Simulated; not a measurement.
# Grüneisen parameters and expansion of KAg (hypothetical, Pm-3m)

Wanted: mode Grüneisen parameters of KAg (hypothetical) and a free-energy fit over volumes. The crystal structure is hypothetical: it was made by swapping elements on a known structure type.

Method: DFT PBE, scalar-relativistic, plane waves, PAW.

## 1. Set-up

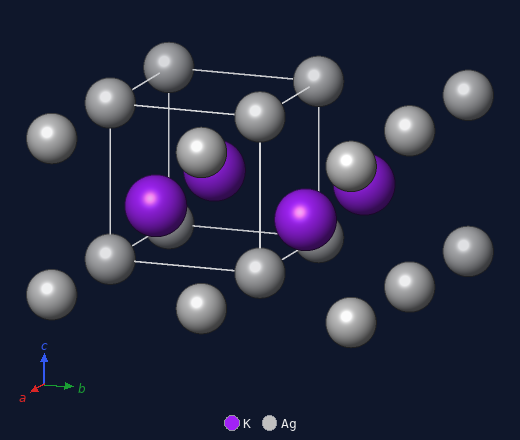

Start, viewed slightly off an axis; potassium purple, silver light grey. 2×2×1 cells are drawn. Some periodic images of atoms are drawn too.

## 2. A first coarse run

A cheap single point shows whether the cell is a metal or an insulator and how far it is from rest; that sets the k-mesh and the occupations of what follows.

The input, input.yaml:

```yaml
crystal:
  lattice:
    - [3.82633, 0.0, 0.0]
    - [0.0, 3.82633, 0.0]
    - [0.0, 0.0, 3.82633]
  atoms:
    - { symbol: K, position: [0.5, 0.5, 0.5] }
    - { symbol: Ag, position: [0.0, 0.0, 0.0] }
kpoints:
  mp_grid: { grid: [6, 6, 6] }
hamiltonian:
  xc: pbe
scf:
  occupations: { method: gaussian, width: 0.1 }
output:
  forces: true
  stress: true
  eigenvalues: true
```

The run is started by

```sh
> dft run input.yaml --threads 4 --pin off --max-ram 8192MiB --backend cpu --events-out ev --progress --plain --runs-dir out
```

Numbers of over 12 decimals in the logs are rounded to 6 here.

Output:

```text
Engine: dft, x86_64-unknown-linux-gnu
Pseudopotentials: kind: paw
Pseudopotential: K, paw, valence charge 9, recommended cutoff 420 eV (normal), K.paw
Pseudopotential: Ag, paw, valence charge 19, recommended cutoff 420 eV (normal), Ag.paw
Functional definition: PBE
  parameter kappa = 0.804
  parameter beta = 0.066725
  exchange = pbe_x(kappa = kappa, mu = beta*pi^2/3)
  correlation = pbe_c(beta = beta)
Crystal: 2 atoms, lattice volume = 56.021 Å³
Basis set: ecut = 420 eV, 1045 PW (Γ), exchange–correlation on 54×54×54 points (8 copies of the dense FFT grid, shifted against one another)
Bands: 18, of which v1, the nominal top of the filled ones, is band 14 counted from 1 (13 counted from 0)
Symmetry: 48 space group operations
Space group: Pm-3m (ITA 221), of the structure as read, at distance tolerance 3.8e-5 Å
k-points: 20 of 216
Non-local potential: K, projectors of the file, l = 0: 3, l = 1: 2, l = 2: 2
Non-local potential: Ag, projectors of the file, l = 0: 3, l = 1: 2, l = 2: 2, l = 3: 1
PAW form: soft (Blöchl's): semilocal exchange-correlation on the pseudo side does not see the compensation charge
PAW one-centre angular grid: K, 110 points (default); XC on 64 Gauss nodes
PAW one-centre angular grid: Ag, 590 points (default); XC on 64 Gauss nodes
Initial density: superposition of atomic densities (neutral atoms: chi_scale 0, normalization atom), corrected by the library's trained network
Initial wavefunctions: pseudopotential atomic-orbital guess
Functional: x = pbe(κ = 0.804, μ = 0.219515), c = pbe(β = 0.066725)
SCF iter   1: F=—  HF=-9128.007737 eV  |F-HF|=—  |Δ(HF+E_count)|=         —  Δρ=1.38e-3  dr2=1.64e-3  ethr=1.77e-3  ⟨swp⟩=5.2  Hψ=1696  notcnv=0
preconditioner: auto → Resta (q_TF=auto, 2.430 Å⁻¹)  ε∞=4.6  [insulator: Δε(μ)=0.264 eV  Ē_g=11.036 eV  σ=0.100 eV  W_gap=0.67  n_scr=18 (ndim 8)  ℏωp=21.0 eV  f_vac=0.000  D(μ)=0.57/eV (n_scr^D=0)  ε∞_Penn≈4.6]
SCF iter   2: F=—  HF=-9128.008271 eV  |F-HF|=—  |Δ(HF+E_count)|=   5.34e-4  Δρ=7.92e-4  dr2=3.07e-4  ethr=5.86e-6  ⟨swp⟩=2.0  Hψ=638  notcnv=0
SCF iter   3: F=—  HF=-9128.008399 eV  |F-HF|=—  |Δ(HF+E_count)|=   1.28e-4  Δρ=3.97e-4  dr2=1.26e-4  ethr=1.10e-6  ⟨swp⟩=2.0  Hψ=619  notcnv=0
SCF iter   4: F=—  HF=-9128.008471 eV  |F-HF|=—  |Δ(HF+E_count)|=   7.24e-5  Δρ=5.98e-5  dr2=2.06e-6  ethr=4.51e-7  ⟨swp⟩=2.1  Hψ=491  notcnv=0
SCF iter   5: F=—  HF=-9128.008485 eV  |F-HF|=—  |Δ(HF+E_count)|=   1.32e-5  Δρ=1.73e-5  dr2=1.86e-7  ethr=7.37e-9  ⟨swp⟩=2.0  Hψ=523  notcnv=0
SCF iter   6: F=-9128.008485 eV  HF=-9128.008485 eV  |F-HF|=1.07e-10  |Δ(HF+E_count)|=   9.46e-8  Δρ=3.08e-6  dr2=4.98e-9  ethr=3.57e-10  ⟨swp⟩=5.2  Hψ=1520  notcnv=0
SCF 1 converged in 6 iterations: F = -9128.008485 eV  dr2 = 4.98e-9
  greatest PAW one-centre occupation: 1.000 electrons in one spin orbital (limit 2), on the Ag atom at site 1 (counted from 0), in its partial waves of l = 0
SCF converged after 6 iterations
Free energy (F): -9128.008485 eV
Harris-Foulkes:  -9128.008485 eV  (|F-HF|=1.07e-10)
Internal energy: -9128.005613 eV  (E = F + TS)
E sigma→0 (E₀):  -9128.007049 eV
Entropy (-TS):   -0.002871 eV (-1.436 meV/atom)
Fermi energy:    8.030977 eV
--- Per-component energies (eV) ---
  E_band       = -477.170028
  E_kinetic    = 785.172984
  E_local      = -3737.625985  (includes V_loc(G=0)·N_el)
  E_nonlocal   = 92.829975
  E_hartree    = 1612.837376
  E_xc         = -320.269148
  E_vxc        = -399.941748  (∫ρ·V_xc dr)
  E_paw        = -4685.132334  (= ΣΔE_a)
  E_vpaw       = -443.278207  (= ΣTr[D̂ρ^β])
  E_aug_tail   = 0.000309  (compensation charges beyond the density's cutoff)
  E_ewald      = -2875.818791
  E_smearing   = -0.002871  (= −TS)
  E_closure    = -0.000000  (closes the sum)
  Σ components = -9128.008485   (vs F -9128.008485, Δ=0.00e0)
--- Forces (eV/Å), atoms counted from 1 ---
  atom   1  K      0.00000000    -0.00000000     0.00000000
  atom   2  Ag     0.00000000     0.00000000     0.00000000
  max |Σ_I F_I| component: 3.02e-30 eV/Å
--- Stress (GPa, compression-positive) ---
        4.316405      -0.000000       0.000000
       -0.000000       4.316405       0.000000
        0.000000       0.000000       4.316405
  P = ⅓ Tr σ = 4.3164 GPa (43.164 kbar)
--- Band table (eV; the first three rows and the last of 20) ---
  k-point 0: bands = [... 10 lower, 3.9782, 4.2300, 4.2300, 4.2300, 12.4710, 12.4710, 14.6252, 14.6252]
  k-point 1: bands = [... 10 lower, 4.2063, 4.2063, 4.2378, 4.3471, 11.4985, 12.5064, 14.0631, 14.0631]
  k-point 2: bands = [... 10 lower, 4.1600, 4.1600, 4.2534, 5.4134, 9.3475, 12.5857, 13.3717, 13.3717]
  k-point 19: bands = [... 10 lower, 3.9874, 4.4649, 4.4649, 9.4725, 9.4725, 9.4725, 10.3001, 15.3997]
```

Run time: 1.5 s. Hardware: 4 threads of Intel Xeon Platinum 8488C (Sapphire Rapids), shared host; peak memory 0.37 GiB.

Numbers from this step:

```
pressure          : 4.316 GPa
volume per atom   : 28.01 Å³
gap on the k-mesh : 0 eV
```

The start is under 4.3 GPa at this level and looks like a metal on this mesh.

## 3. Relaxation

The vibrations must be taken about the equilibrium of this functional, not about the starting cell, so the structure is relaxed.

input.yaml, the sections that differ from step 2:

```yaml
kpoints:
  mp_grid: { grid: [12, 12, 12] }
output:
  forces: true
  stress: true
  eigenvalues: true
  write_density: true
  write_potential: true
  elf: true
  volumetric_format: npy
relax:
  adjacent_minimum: "off"
  f_tol: 0.005
  max_steps: 80
  cell: { stress_tol: 0.05 }
# crystal, hamiltonian, scf: as in step 2
```

Output:

```text
[...]
Crystal: 2 atoms, lattice volume = 56.021 Å³
Basis set: ecut = 420 eV, 1045 PW (Γ), exchange–correlation on 54×54×54 points (8 copies of the dense FFT grid, shifted against one another)
Bands: 18, of which v1, the nominal top of the filled ones, is band 14 counted from 1 (13 counted from 0)
Symmetry: 48 space group operations
[...]
k-points: 84 of 1728
[...]
SCF iter   1: F=—  HF=-9128.013840 eV  |F-HF|=—  |Δ(HF+E_count)|=         —  Δρ=1.16e-3  dr2=1.10e-3  ethr=1.77e-3  ⟨swp⟩=5.3  Hψ=7116  notcnv=0
[...]
SCF iter   6: F=-9128.014656 eV  HF=-9128.014656 eV  |F-HF|=1.15e-8  |Δ(HF+E_count)|=   3.29e-8  Δρ=7.08e-6  dr2=3.78e-8  ethr=3.57e-10  ⟨swp⟩=6.1  Hψ=9230  notcnv=0
SCF 1 converged in 6 iterations: F = -9128.014656 eV  dr2 = 3.78e-8
[...]
relax step   1: F+E_penalty+E_count = -9128.01465622 eV  Δ(F+E_penalty+E_count) = +0.000e0 eV  max|allowed force component| = 4.838e-29 eV/Å  Δτ_max = 0.0000 Å  P = +4.229 GPa  Ω = 56.021 Å³  (6 SCF iters, dr2 threshold 1.00e-7 eV, accepted)
Crystal: 2 atoms, lattice volume = 61.829 Å³
Basis set: ecut = 420 eV, 1213 PW (Γ), exchange–correlation on 54×54×54 points (8 copies of the dense FFT grid, shifted against one another)
[...]
iter 1 solved again at ethr=1.53e-4 eV; its pass at ethr=3.10e-3 eV (dr2=4.28e-2 eV) is discarded
[...]
SCF iter   7: F=-9128.121716 eV  HF=-9128.121716 eV  |F-HF|=2.73e-8  |Δ(HF+E_count)|=   4.28e-7  Δρ=8.33e-6  dr2=4.54e-8  ethr=7.14e-10  ⟨swp⟩=9.3  Hψ=9903  notcnv=0
SCF 2 converged in 7 iterations: F = -9128.121716 eV  dr2 = 4.54e-8
relax step   2: F+E_penalty+E_count = -9128.12171644 eV  Δ(F+E_penalty+E_count) = -1.071e-1 eV  max|allowed force component| = 2.104e-30 eV/Å  Δτ_max = 0.0000 Å  P = +1.914 GPa  Ω = 61.829 Å³  energy of the carried Pulay correction = -8.479e-4 eV  (7 SCF iters, dr2 threshold 2.00e-7 eV, accepted)
Crystal: 2 atoms, lattice volume = 67.611 Å³
Basis set: ecut = 420 eV, 1357 PW (Γ), exchange–correlation on 54×54×54 points (8 copies of the dense FFT grid, shifted against one another)
[...]
SCF iter   7: F=-9128.161915 eV  HF=-9128.161915 eV  |F-HF|=2.15e-8  |Δ(HF+E_count)|=   5.73e-7  Δρ=1.00e-5  dr2=7.88e-8  ethr=7.14e-10  ⟨swp⟩=9.2  Hψ=9731  notcnv=0
SCF 3 converged in 7 iterations: F = -9128.161915 eV  dr2 = 7.88e-8
relax step   3: F+E_penalty+E_count = -9128.16191478 eV  Δ(F+E_penalty+E_count) = -4.020e-2 eV  max|allowed force component| = 3.632e-30 eV/Å  Δτ_max = 0.0000 Å  P = +0.457 GPa  Ω = 67.611 Å³  energy of the carried Pulay correction = -1.613e-3 eV  (7 SCF iters, dr2 threshold 2.00e-7 eV, accepted)
[...]
relax step   4: F+E_penalty+E_count = -9128.16492125 eV  Δ(F+E_penalty+E_count) = -3.006e-3 eV  max|allowed force component| = 1.643e-31 eV/Å  Δτ_max = 0.0000 Å  P = +0.061 GPa  Ω = 69.656 Å³  energy of the carried Pulay correction = -1.868e-3 eV  (6 SCF iters, dr2 threshold 2.00e-7 eV, accepted)
[...]
relax step   5: F+E_penalty+E_count = -9128.16494686 eV  Δ(F+E_penalty+E_count) = -2.561e-5 eV  max|allowed force component| = 2.432e-30 eV/Å  Δτ_max = 0.0000 Å  P = +0.005 GPa  Ω = 69.967 Å³  energy of the carried Pulay correction = -1.905e-3 eV  (6 SCF iters, dr2 threshold 9.36e-9 eV, accepted)
Basis set: ecut = 420 eV, 1357 PW (Γ), exchange–correlation on 60×60×60 points (8 copies of the dense FFT grid, shifted against one another)
[...]
SCF iter   7: F=-9128.166631 eV  HF=-9128.166631 eV  |F-HF|=1.82e-12  |Δ(HF+E_count)|=  7.09e-11  Δρ=9.30e-8  dr2=1.00e-11  ethr=1.00e-12  ⟨swp⟩=4.1  Hψ=6967  notcnv=0
SCF 6 converged in 7 iterations: F = -9128.166631 eV  dr2 = 1.00e-11
relax step   6: F+E_penalty+E_count = -9128.16663074 eV  Δ(F+E_penalty+E_count) = -1.684e-3 eV  max|allowed force component| = 1.956e-30 eV/Å  Δτ_max = 0.0000 Å  P = +0.046 GPa  Ω = 69.967 Å³  stress off target by 4.60e-2 GPa  SCF on the basis re-selected at this cell (its energy is not comparable with the rows above)  (7 SCF iters)
basis re-selected at this cell: Δ(F+E_penalty+E_count) = -1.684e-3 eV, ΔP = +0.041 GPa vs the last step (what re-selecting the basis moved, of the pressure what is left beyond the Pulay correction that the steps carried, after the strain that the cell walked since its last selection, with what the two solves' SCF thresholds leave and, on support functions, any second-order correction that the steps lacked; it is no measure of the basis error at this ecutwfc). The dense FFT grid was sized anew with the basis: this SCF ran on 30×30×30 points, the steps before it on 27×27×27, so part of this shift can come from that change (see relax.cell in the input reference). [rest of the remark cut]
SCF converged after 7 iterations
Free energy (F): -9128.166631 eV
[...]
Internal energy: -9128.164687 eV  (E = F + TS)
E sigma→0 (E₀):  -9128.165659 eV
Entropy (-TS):   -0.001944 eV (-0.972 meV/atom)
Fermi energy:    5.961256 eV
[...]
--- Stress (GPa, compression-positive) ---
        0.045957       0.000000      -0.000000
        0.000000       0.045957      -0.000000
       -0.000000      -0.000000       0.045957
  P = ⅓ Tr σ = 0.0460 GPa (0.460 kbar)
--- Band table (eV; the first three rows and the last of 84) ---
  k-point 0: bands = [... 10 lower, 2.2601, 2.2601, 2.2601, 2.3195, 10.0897, 10.0897, 11.4683, 11.4683]
  k-point 1: bands = [... 10 lower, 2.2553, 2.2553, 2.2613, 2.3917, 9.7522, 10.1071, 11.3878, 11.3878]
  k-point 2: bands = [... 10 lower, 2.2420, 2.2420, 2.2646, 2.6102, 8.9282, 10.1566, 11.1953, 11.1953]
  k-point 83: bands = [... 10 lower, 2.0756, 2.4151, 2.4151, 7.3452, 7.4789, 7.4789, 7.4789, 11.9302]
--- Relaxed structure (5 steps of the walk, 5 accepted, 1 SCFs on fresh bases) ---
  F+E_penalty+E_count = -9128.16663074 eV   max|allowed force component| = 1.956e-30 eV/Å   (the final SCF, on the basis selected at the relaxed cell)
  cell:  # Å, volume = 69.9667 Å³
    - [4.120632, 0, 0]
    - [0, 4.120632, 0]
    - [0, 0, 4.120632]
  atoms:
    - { symbol: K, position: [0.5, 0.5, 0.5] }
    - { symbol: Ag, position: [0, 0, 0] }
```

Run time: 6.1 s. Hardware: 4 threads; peak memory 0.5 GiB; 22 s of CPU time.

The steps of the relaxation:

```tsv
step	energy less that of the first step (eV)	largest force component (eV/Å)	pressure (GPa)	volume (Å³)
1	0.0000	0.0000	4.23	56.02
2	-0.1071	0.0000	1.91	61.83
3	-0.1473	0.0000	0.46	67.61
4	-0.1503	0.0000	0.06	69.66
5	-0.1503	0.0000	0.00	69.97
6*	-0.1520	0.0000	0.05	69.97
```

Relaxation steps marked * repeat the geometry before them on a plane-wave basis chosen anew for their cell, so energy and pressure can jump there.

The run keeps the 48 symmetry operations that it works with, so distortions that break them were not tested.

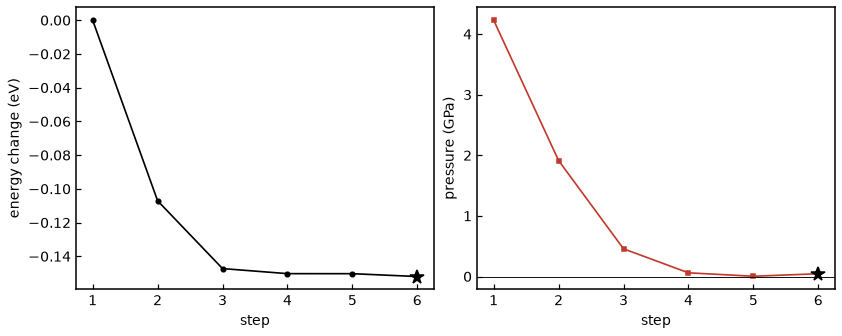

Energy and pressure along the relaxation. Stars mark steps on a basis chosen anew.

```tsv
conventional cell, symmetrised	before	after	change
a (Å)	3.826	4.121	+7.7 %
b (Å)	3.826	4.121	+7.7 %
c (Å)	3.826	4.121	+7.7 %
volume (Å³/atom)	28.01	34.98	+24.9 %
```

Final coordinates:

```xyz
2
Lattice="4.1206 0.0000 0.0000 0.0000 4.1206 0.0000 0.0000 0.0000 4.1206" Properties=species:S:1:pos:R:3 pbc="T T T"
K     2.0603    2.0603    2.0603
Ag    0.0000    0.0000    0.0000
```

Numbers from this step:

```
pressure        : 0.04596 GPa
volume per atom : 34.98 Å³
```

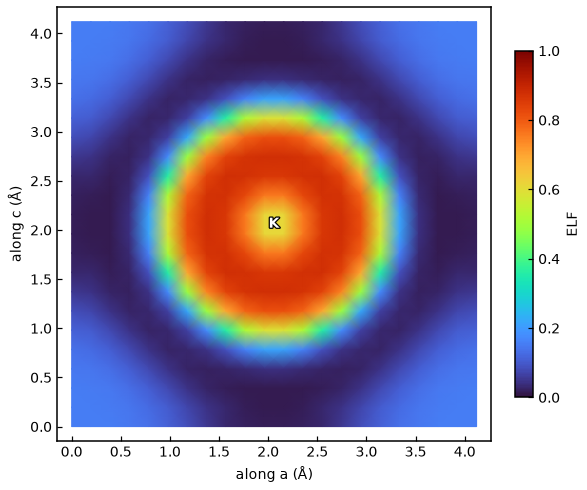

ELF in the ac plane at fractional y = 0.500, with atoms of K within 0.2 Å of it. It is the smooth field of the valence electrons, not physical close to the nuclei.

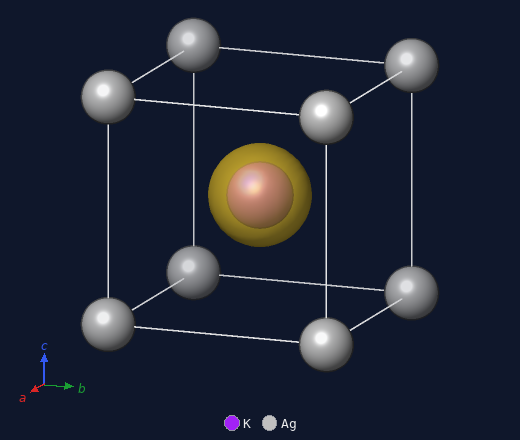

Surface of ELF = 0.8.

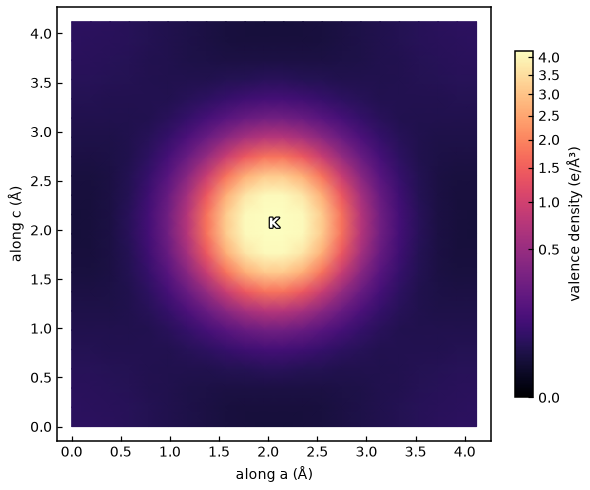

Valence density in the ac plane at fractional y = 0.500, with atoms of K within 0.2 Å of it. It is the smooth field of the valence electrons, not physical close to the nuclei. The colour scale is stretched toward low values.

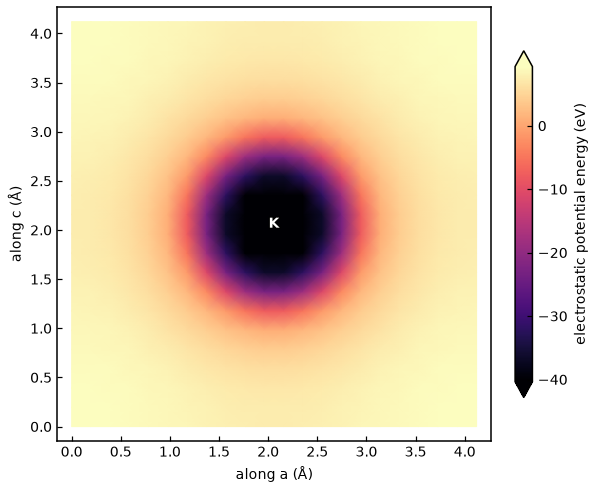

Electrostatic potential energy in the ac plane at fractional y = 0.500, with atoms of K within 0.2 Å of it. With pseudopotentials it is smooth inside the atoms' cores, unlike the true potential.

The relaxation ends with a pressure of 0.05 GPa.

## 4. A second relaxation

The relaxation is run once more from where the first one ended, as the script does after a large change of volume or of the gap, with mesh and occupations reviewed.

input.yaml, the sections that differ from step 3:

```yaml
crystal:
  lattice:
    - [4.1206323384, 0.0, 0.0]
    - [0.0, 4.1206323384, 0.0]
    - [0.0, 0.0, 4.1206323384]
  atoms:
    - { symbol: K, position: [0.5, 0.5, 0.5] }
    - { symbol: Ag, position: [0.0, 0.0, 0.0] }
kpoints:
  mp_grid: { grid: [10, 10, 10] }
output:
  forces: true
  stress: true
  eigenvalues: true
# hamiltonian, scf, relax: as in step 3
```

Output:

```text
[...]
Crystal: 2 atoms, lattice volume = 69.967 Å³
Basis set: ecut = 420 eV, 1357 PW (Γ), exchange–correlation on 60×60×60 points (8 copies of the dense FFT grid, shifted against one another)
Bands: 18, of which v1, the nominal top of the filled ones, is band 14 counted from 1 (13 counted from 0)
Symmetry: 48 space group operations
[...]
k-points: 56 of 1000
[...]
k-point 55: bands = [... 10 lower, 2.0737, 2.4132, 2.4132, 7.3441, 7.4785, 7.4785, 7.4785, 11.9293]
--- Relaxed structure (1 steps of the walk, 1 accepted, 1 SCFs on fresh bases) ---
[...]
cell:  # Å, volume = 69.9667 Å³
    - [4.1206323384, 0.0, 0.0]
    - [0.0, 4.1206323384, 0.0]
    - [0.0, 0.0, 4.1206323384]
  atoms:
    - { symbol: K, position: [0.5, 0.5, 0.5] }
    - { symbol: Ag, position: [0.0, 0.0, 0.0] }
[key lines of the parts left out:]
SCF converged after 5 iterations
Free energy (F): -9128.168673 eV
Fermi energy:    5.934882 eV
P = ⅓ Tr σ = 0.0377 GPa (0.377 kbar)
```

Wall time 1.8 s (4 threads); peak memory 0.46 GiB; 5.8 s of CPU time.

Little changed from the start: no atom moved by 0.005 Å and no cell edge by 0.1 %.

Numbers from this step:

* pressure: 0.03771 GPa

## 5. Relaxing to small residual forces and stress

The relaxation is repeated with tighter thresholds on force and stress, since phonons are sensitive to what is left; a change of mesh or smearing in the input moves the cell too.

input.yaml, the sections that differ from step 4:

```yaml
kpoints:
  mp_grid: { grid: [12, 12, 12] }
scf:
  occupations: { method: methfessel_paxton, width: 0.15 }
relax:
  adjacent_minimum: "off"
  f_tol: 0.001
  max_steps: 60
  cell: { stress_tol: 0.01 }
# crystal, hamiltonian, output: as in step 4
```

Output:

```text
[...]
Crystal: 2 atoms, lattice volume = 69.967 Å³
Basis set: ecut = 420 eV, 1357 PW (Γ), exchange–correlation on 60×60×60 points (8 copies of the dense FFT grid, shifted against one another)
Bands: 18, of which v1, the nominal top of the filled ones, is band 14 counted from 1 (13 counted from 0)
Symmetry: 48 space group operations
[...]
k-points: 84 of 1728
[...]
k-point 2: bands = [... 10 lower, 2.2117, 2.2117, 2.2341, 2.5840, 8.8874, 10.1187, 11.1493, 11.1493]
  k-point 83: bands = [... 10 lower, 2.0462, 2.3835, 2.3835, 7.2992, 7.4473, 7.4473, 7.4473, 11.8758]
--- Relaxed structure (3 steps of the walk, 3 accepted, 1 SCFs on fresh bases) ---
[...]
cell:  # Å, volume = 70.2447 Å³
    - [4.126083, 0, 0]
    - [0, 4.126083, 0]
    - [0, 0, 4.126083]
  atoms:
    - { symbol: K, position: [0.5, 0.5, 0.5] }
    - { symbol: Ag, position: [0, 0, 0] }
[key lines of the parts left out:]
SCF converged after 5 iterations
Free energy (F): -9128.165830 eV
Fermi energy:    5.930263 eV
P = ⅓ Tr σ = 0.0003 GPa (0.003 kbar)
```

Elapsed: 3.9 s, on 4 threads; peak memory 0.5 GiB; 14 s of CPU time.

The steps of the relaxation:

```tsv
step	energy less that of the first step (eV)	largest force component (eV/Å)	pressure (GPa)	volume (Å³)
1	0.0000	0.0000	0.04	69.97
2	0.0000	0.0000	0.03	70.05
3	0.0000	0.0000	0.00	70.24
4*	0.0000	0.0000	0.00	70.24
```

Relaxation steps marked * repeat the geometry before them on a plane-wave basis chosen anew for their cell, so energy and pressure can jump there.

Forces are held to the 48 operations that the run works with; a distortion that breaks them can't arise in this run.

```tsv
conventional cell, symmetrised	before	after	change
a (Å)	4.121	4.126	+0.1 %
b (Å)	4.121	4.126	+0.1 %
c (Å)	4.121	4.126	+0.1 %
volume (Å³/atom)	34.98	35.12	+0.4 %
```

The relaxed structure:

```xyz
2
Lattice="4.1261 0.0000 0.0000 0.0000 4.1261 0.0000 0.0000 0.0000 4.1261" Properties=species:S:1:pos:R:3 pbc="T T T"
K     2.0630    2.0630    2.0630
Ag    0.0000    0.0000    0.0000
```

This step gave:

| Property | Result |
| --- | --- |
| pressure | 3.48e-4 GPa |
| volume per atom | 35.12 Å³ |

The residual pressure is 3.5e-4 GPa, small enough for phonons.

(Part 1 of 3 ends here.)

[Logs are printed without paths, hosts, clocks, repeated set-up lines and the standing remarks that a program may print on its own settings, such as how far it seeks lower states.]

[Hosts, paths, dates, database ids (printed as entryN), source tags and the programs' standing remarks are cut or masked in the printed files.]

[A step with changed settings may run another functional than the one named; its input shows which.]

[Of the runs on displaced cells, only some may be shown.]
